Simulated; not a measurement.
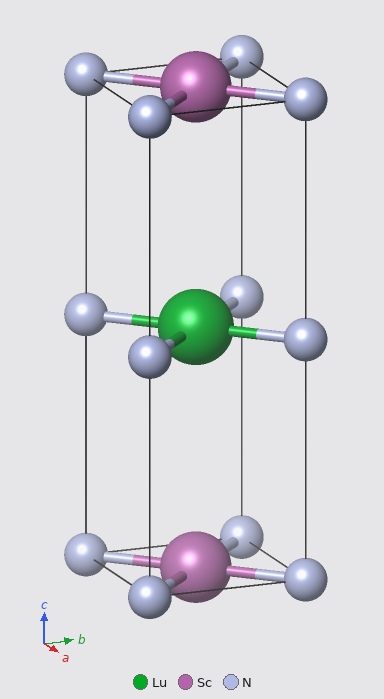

The crystal in a ball-and-stick representation, seen slightly off an axis. Thin lines show the conventional unit cell, with boundary atoms drawn in all their periodic places. Cell: a = 3.12 Å, b = 3.12 Å, c = 9.25 Å, α = 90.00°, β = 90.00°, γ = 90.00°.

Its origin is a random cell made by a generator, so it need not be a real form of the compound. Earlier steps of the study, as a rule a relaxation of our own, may have changed the cell and positions, so they can lie some per cent off the listed ones. It went into a calculation with the program.

### In words:

It has the composition LuScN2. The atoms follow space group P4/mmm (No. 123); the Bravais lattice is primitive tetragonal. Counting shared atoms by their share gives 1 Lu, 1 Sc, 2 N, or 4 atoms. Each Lu is bonded to four N in a square planar arrangement at about 2.2 Å. Around each Sc lie four N in a square planar arrangement at about 2.2 Å. N takes two kinds of site: 1a with four Sc in a square planar arrangement at about 2.2 Å; 1b with four Lu in a square planar arrangement at about 2.2 Å. The bonds build LuN and ScN layers parallel to (001).

Computational set-up: unnamed code, DFT PBE, scalar-relativistic, plane waves, PAW, a kinetic-energy cutoff of 420 eV, Brillouin-zone sampling on a 14×14×6 mesh, Gaussian smearing of 0.1 eV, no spin polarisation.

### What does the calculation say: metal or gapped?

A metal: bands cross the Fermi level.

### What charge does Bader's analysis assign to each element?

Lu +1.86 e; Sc +1.82 e; N -1.84 e.

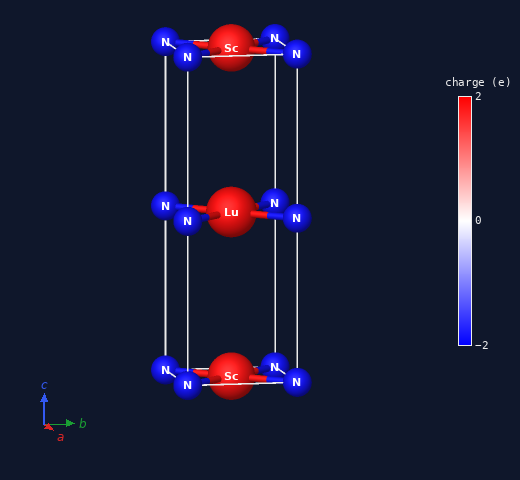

The atoms coloured by those charges. The run's cell of 4 atoms is drawn.

### Is the structure relaxed at this level of theory?

Yes. All forces vanish to within 0.01 eV/Å. The pressure is 0.0 GPa, close to zero.

The PBE single point behind this (4 atoms in its input) needed 2.9 min on one thread of AMD EPYC (Zen 3), with a peak memory of 0.74 GiB. Command: `dft run input.yaml --threads 1 --pin off --max-ram 2560MiB --backend cpu --events-out ev --progress --plain --runs-dir out`. The host was shared, and the program was a development build.
